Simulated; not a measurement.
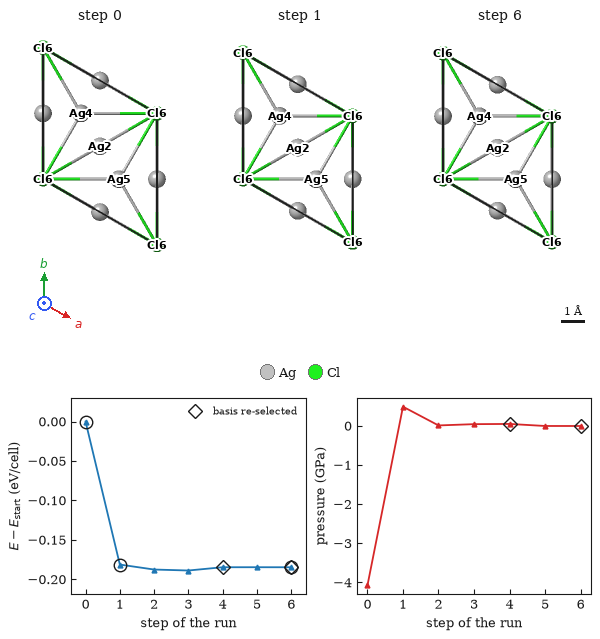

Frames of a relaxation of crystalline Ag₅Cl (a generated structure, set up in P6/mmm), marked on the history of the run. The picture is a ball-and-stick view of the cell of the calculation, seen along the c axis.

These are results of an electronic-structure code, DFT PBE, scalar-relativistic, plane waves, PAW, not measurements. Settings: plane-wave cutoff 420 eV; k-point mesh 6 × 6 × 8; occupations gaussian; smearing width 0.1 eV; no spin polarisation; cell and atoms relaxed; force threshold 0.01 eV/Å; at most 80 steps.

Question: What happens along the run?

Answer: The energy falls by 0.185 eV per cell of the calculation in 4 accepted moves (6 points after the start). All forces vanish by symmetry, so only the cell relaxes. The pressure goes from −4.07 to 0.00 GPa. At 2 points the geometry stayed and the basis and grid were re-selected for the new cell (energy shift of 4.1 meV per cell of the calculation at most each time). No atom moves by more than 0.005 Å relative to the cell. The volume changes by −8.8 %, with a = b 5.838 → 5.589 Å (−4.3 %), c 4.738 → 4.713 Å (−0.5 %). Some distances before and after: Ag–Cl 3.371 → 3.227 Å, Ag–Ag 2.919 → 2.795 Å, Ag–Cl 3.759 → 3.656 Å, Ag–Ag 2.907 → 2.856 Å. The space group stays P6/mmm (No. 191). Cost: 83 s on 1 thread of Intel(R) Xeon(R) Platinum 8375C CPU @ 2.90GHz (Ice Lake), with other jobs on the host, peak memory 0.59 GiB. Energy changes below include the shifts from bases selected anew. From step 0 to 1: volume −9.4 %, energy −0.181 eV per cell of the calculation. From step 1 to 6: volume +0.6 %, energy −3.4 meV per cell of the calculation.
